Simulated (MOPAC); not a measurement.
# C3H5N (SMILES CC=C=N): PM6-DH+

What is the adiabatic ionisation energy of C3H5N at PM6-DH+? 

The calculation is run with MOPAC 23.2.5.

6 further runs of the same task are left out: 6 set aside as unsound or not needed.

**1. The structure to begin with**

C3H5N has 9 atoms, charge 0, and is taken as a singlet. SMILES: `CC=C=N`. All atoms were displaced at random from a relaxed shape. The run starts from this shape.

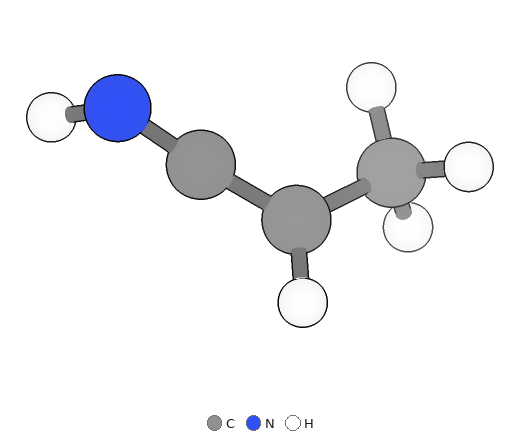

Viewed from a chosen angle; carbon grey, nitrogen blue, hydrogen white.

**2. A geometry optimisation at PM6-DH+**

The input, run.mop:

```
mullik cycles=300 bonds gnorm=0.01 disp ef pm6-dh+ aux(precision=6) threads=1
C3H5N, PM6-DH+

C     -0.017433     0.626774    -1.150937
C      0.293502    -0.527238    -0.235058
C      0.133571    -0.476532     1.080976
N      0.096154    -0.368398     2.305712
H     -0.789342     0.343069    -1.869897
H     -0.357792     1.499455    -0.578648
H      0.864664     0.929407    -1.707614
H      0.658366    -1.461961    -0.630312
H     -0.767411    -0.645779     2.727731
```

Launch:

```sh
$ mopac run.mop
```

run.out:

```text
MOPAC v23.2.5
PM6-DH+ CALCULATION RESULTS
[...]
 *  GNORM      - EXIT WHEN GRADIENT NORM DROPS BELOW 0.010
[...]
           Empirical Formula: C3 H5 N  =     9 atoms
      MOLECULAR POINT GROUP   :   C1
[...]
 CYCLE:     1 TIME:   0.000 TIME LEFT:  2.00D  GRAD.:    55.814 HEAT:  34.84248
[...]
 CYCLE:    69 TIME:   0.000 TIME LEFT:  2.00D  GRAD.:     0.015 HEAT:  32.46883
[...]
     SCF FIELD WAS ACHIEVED
[...]
     *    WARNING - An energy term is incorrect or missing!
     *    FINAL HEAT OF FORMATION     =     32.46883 KCAL/MOL
     *    SUM OF CONTRIBUTIONS TO HoF =     32.44127 KCAL/MOL
     *                     DIFFERENCE =      0.02757 KCAL/MOL
          TOTAL ENERGY            =       -613.79828 EV
          ELECTRONIC ENERGY       =      -1919.56763 EV
          CORE-CORE REPULSION     =       1305.76935 EV
          COSMO AREA              =        101.57 SQUARE ANGSTROMS
          COSMO VOLUME            =         82.76 CUBIC ANGSTROMS
          GRADIENT NORM           =          0.01456          =       0.00485 PER ATOM
          IONIZATION POTENTIAL    =          8.889877 EV
          HOMO LUMO ENERGIES (EV) =         -8.890  0.893
          NO. OF FILLED LEVELS    =         11
          MOLECULAR WEIGHT        =         55.0792         POINT GROUP:  C1
[...]
                             CARTESIAN COORDINATES
   1    C       -0.008066841     0.618233631    -1.140863132
   2    C        0.289005161    -0.530627272    -0.241178606
   3    C        0.090714916    -0.481271761     1.067607759
   4    N        0.091420077    -0.374288272     2.293711537
   5    H       -0.754704389     0.339832766    -1.898587983
   6    H       -0.394324791     1.494054488    -0.603068300
   7    H        0.900139414     0.939613592    -1.672882150
   8    H        0.694041229    -1.427634459    -0.705624216
   9    H       -0.687885725    -0.602173188     2.898659918
           Empirical Formula: C3 H5 N  =     9 atoms
      MOLECULAR POINT GROUP   :   C1
[...]
              NET ATOMIC CHARGES AND DIPOLE CONTRIBUTIONS
  ATOM NO.   TYPE          CHARGE      No. of ELECS.   s-Pop       p-Pop
    1          C          -0.395033        4.3950     1.06938     3.32565
    2          C          -0.314003        4.3140     1.07997     3.23404
    3          C           0.194004        3.8060     1.10999     2.69600
    4          N          -0.382875        5.3829     1.63271     3.75016
    5          H           0.151251        0.8487     0.84875
    6          H           0.148104        0.8519     0.85190
    7          H           0.154652        0.8453     0.84535
    8          H           0.182308        0.8177     0.81769
    9          H           0.261594        0.7384     0.73841
 DIPOLE           X         Y         Z       TOTAL
 POINT-CHG.    -0.921    -0.132    -0.722     1.177
 HYBRID        -0.721    -0.238     0.115     0.768
 SUM           -1.642    -0.370    -0.607     1.789
[...]
 * JOB ENDED NORMALLY *
[...]
```

Run time: 0.08 s. Hardware: 1 thread of Intel Xeon 6975P-C (Granite Rapids), shared host.

Step by step:

```tsv
step	energy from the first frame kept (eV)	largest force (eV/Å)
0	0.0000	1.6793
3	-0.0469	0.5778
6	-0.0811	0.3748
9	-0.0962	0.2631
12	-0.1011	0.0922
15	-0.1025	0.0355
18	-0.1028	0.0077
21	-0.1028	0.0068
24	-0.1028	0.0081
27	-0.1028	0.0012
30	-0.1029	0.0027
33	-0.1029	0.0060
36	-0.1026	0.0596
39	-0.1029	0.0105
42	-0.1029	0.0021
45	-0.1029	0.0048
48	-0.1029	0.0014
51	-0.1029	0.0016
54	-0.1029	0.0015
57	-0.1029	0.0031
60	-0.1029	0.0004
63	-0.1029	0.0004
66	-0.1029	0.0004
68	-0.1029	0.0003
```

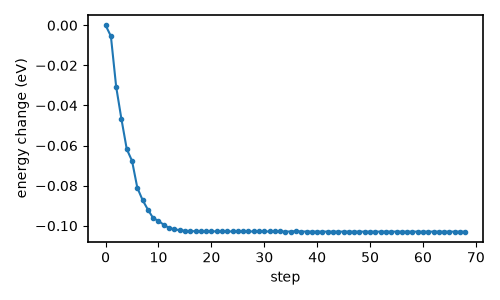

Energy along the run.

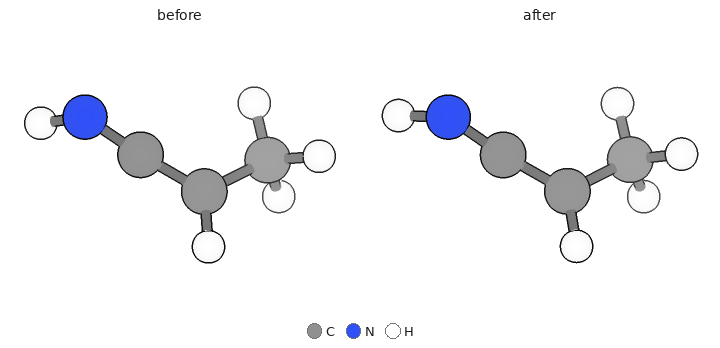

Before and after, at one scale.

After the run. Bond lengths: C1–C2 1.489 Å, C2–C3 1.325 Å, C3–N4 1.231 Å, C1–H5 1.100 Å, C1–H6 1.098 Å, C1–H7 1.101 Å, C2–H8 1.088 Å, N4–H9 1.013 Å. Some angles: C1–C2–C3 122.6°, C2–C3–N4 170.9°, C1–C2–H8 116.9°, C3–C2–H8 120.5°, C2–C1–H5 110.9°, C2–C1–H6 112.9°, C2–C1–H7 110.7°, C3–N4–H9 125.1°, H5–C1–H6 107.5°, H5–C1–H7 107.5°.

**3. The doublet cation: a structure relaxation at PM6-DH+**

The input, calc.mop:

```
PM6-DH+ DISP CHARGE=1 CYCLES=300 DOUBLET UHF GNORM=0.05 AUX(PRECISION=6) T=10M THREADS=1
C3H5N

C -0.008067 1 0.618234 1 -1.140863 1
C 0.289005 1 -0.530627 1 -0.241179 1
C 0.090715 1 -0.481272 1 1.067608 1
N 0.091420 1 -0.374288 1 2.293712 1
H -0.754704 1 0.339833 1 -1.898588 1
H -0.394325 1 1.494054 1 -0.603068 1
H 0.900139 1 0.939614 1 -1.672882 1
H 0.694041 1 -1.427634 1 -0.705624 1
H -0.687886 1 -0.602173 1 2.898660 1
```

Launch:

```sh
$ mopac calc.mop
```

calc.out:

```text
MOPAC v23.2.5
PM6-DH+ CALCULATION RESULTS
[...]
 *  GNORM      - EXIT WHEN GRADIENT NORM DROPS BELOW 0.050
[...]
           Empirical Formula: C3 H5 N  =     9 atoms
      MOLECULAR POINT GROUP   :   C1
[...]
 CYCLE:     1 TIME:   0.000 TIME LEFT: 10.00M  GRAD.:   203.990 HEAT:  228.1000
[...]
 CYCLE:    68 TIME:   0.000 TIME LEFT: 10.00M  GRAD.:     0.051 HEAT:  211.2449
[...]
     SCF FIELD WAS ACHIEVED
[...]
                              SUM =        211.24489 KCAL/MOL = FINAL HEAT OF FORMATION
          TOTAL ENERGY            =       -606.04421 EV
          ELECTRONIC ENERGY       =      -1909.22422 EV
          CORE-CORE REPULSION     =       1303.18001 EV
          COSMO AREA              =        101.05 SQUARE ANGSTROMS
          COSMO VOLUME            =         82.12 CUBIC ANGSTROMS
          GRADIENT NORM           =          0.05122          =       0.01707 PER ATOM
          IONIZATION POTENTIAL    =         15.199504 EV
          ALPHA SOMO LUMO (EV)    =        -15.200 -5.642
          BETA  SOMO LUMO (EV)    =        -17.960 -6.738
          NO. OF ALPHA ELECTRONS  =         11
          NO. OF BETA  ELECTRONS  =         10
          MOLECULAR WEIGHT        =         55.0792         POINT GROUP:  Cs
[...]
                             CARTESIAN COORDINATES
   1    C        0.001386654     0.619061005    -1.133740696
   2    C        0.325255329    -0.515038418    -0.284496895
   3    C        0.097603020    -0.477141010     1.096406978
   4    N       -0.090653425    -0.448389910     2.241068323
   5    H       -0.743022146     0.341489152    -1.919141636
   6    H       -0.395780178     1.514429091    -0.628366200
   7    H        0.886711852     0.953896804    -1.726369294
   8    H        0.757120014    -1.432491273    -0.712984572
   9    H       -0.250572743    -0.428316912     3.227141479
           Empirical Formula: C3 H5 N  =     9 atoms
      MOLECULAR POINT GROUP   :   Cs
[...]
              NET ATOMIC CHARGES AND DIPOLE CONTRIBUTIONS
  ATOM NO.   TYPE          CHARGE      No. of ELECS.   s-Pop       p-Pop
    1          C          -0.502701        4.5027     1.07993     3.42277
    2          C          -0.001386        4.0014     1.12608     2.87531
    3          C           0.284656        3.7153     1.11772     2.59762
    4          N          -0.045425        5.0454     1.43064     3.61478
    5          H           0.233168        0.7668     0.76683
    6          H           0.198819        0.8012     0.80118
    7          H           0.232639        0.7674     0.76736
    8          H           0.220354        0.7796     0.77965
    9          H           0.379875        0.6201     0.62012
 DIPOLE           X         Y         Z       TOTAL
 POINT-CHG.    -0.083    -0.594     1.959     2.049
 HYBRID        -0.141    -0.005     0.926     0.937
 SUM           -0.225    -0.599     2.885     2.955
[...]
                    (S**2)  =    0.778558
[...]
 * JOB ENDED NORMALLY *
[...]
```

It took 0.1 s on 1 thread of Intel Xeon 6975P-C (Granite Rapids), shared host.

Steps, from the record of the run:

```tsv
step	energy from the first frame kept (eV)	largest force (eV/Å)
0	0.0000	6.2886
3	-0.3831	1.4507
6	-0.6304	0.8735
9	-0.6840	0.4199
12	-0.7176	0.1908
15	-0.7273	0.1126
18	-0.7303	0.0305
21	-0.7306	0.0112
24	-0.7307	0.0120
27	-0.7307	0.0051
30	-0.7308	0.0059
33	-0.7307	0.0033
36	-0.7308	0.0048
39	-0.7308	0.0041
42	-0.7308	0.0051
45	-0.7308	0.0303
48	-0.7308	0.0057
51	-0.7308	0.0398
54	-0.7309	0.0187
57	-0.7306	0.1186
60	-0.7309	0.0126
63	-0.7309	0.0029
66	-0.7309	0.0022
67	-0.7309	0.0010
```

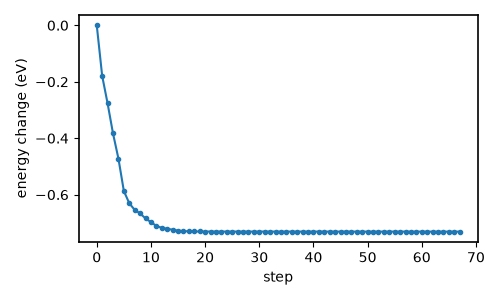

Energy along the run.

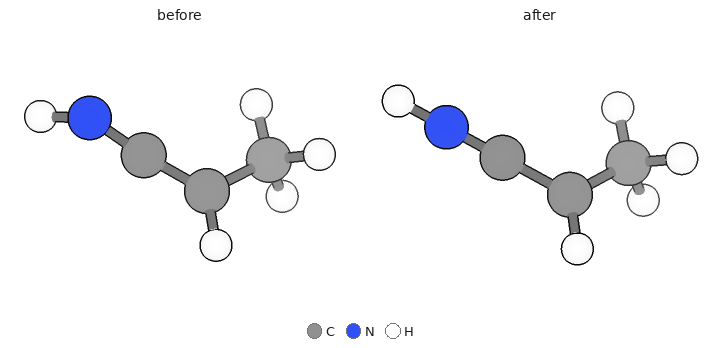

Before and after, at one scale.

After the run. Bond lengths: C1–C2 1.453 Å, C2–C3 1.400 Å, C3–N4 1.160 Å, C1–H5 1.117 Å, C1–H6 1.102 Å, C1–H7 1.117 Å, C2–H8 1.101 Å, N4–H9 0.999 Å. Some angles: C1–C2–C3 121.3°, C2–C3–N4 179.9°, C1–C2–H8 120.7°, C3–C2–H8 118.1°, C2–C1–H5 111.4°, C2–C1–H6 116.5°, C2–C1–H7 111.6°, C3–N4–H9 179.7°, H5–C1–H6 106.5°, H5–C1–H7 103.3°.

**4. Outcome**

Level: PM6-DH+.

| quantity | value |
| --- | --- |
| run 1, PM6-DH+: total energy at the end | -22.55667 Eh |
| run 1, PM6-DH+: dipole moment | 1.79 D |
| run 1, PM6-DH+: HOMO energy | -8.89 eV |
| run 1, PM6-DH+: LUMO energy | 0.89 eV |
| run 1, PM6-DH+: HOMO–LUMO gap | 9.78 eV |
| run 1, PM6-DH+: dispersion energy | -1.38 kJ/mol |
| run 1, PM6-DH+: heat of formation | 32.5 kcal/mol |
| doublet cation: total energy at the end | -22.27171 Eh |
| doublet cation: HOMO energy (over α and β) | -15.20 eV |
| doublet cation: LUMO energy (over α and β) | -6.74 eV |
| doublet cation: dispersion energy | -1.42 kJ/mol |
| doublet cation: heat of formation | 211.2 kcal/mol |
| doublet cation: ⟨S²⟩ | 0.779 |
| adiabatic ionisation energy (to the doublet cation, no zero-point term) | 7.752 eV |

The adiabatic ionisation energy (to the doublet cation, no zero-point term) is 7.75 eV (748 kJ/mol). The optimisation (run 1, PM6-DH+) took 68 steps and changed the energy by -0.103 eV. Mulliken charges (run 1, PM6-DH+) run from -0.52 on C1 to +0.32 on H9. The optimisation (doublet cation) took 67 steps and changed the energy by -0.731 eV.
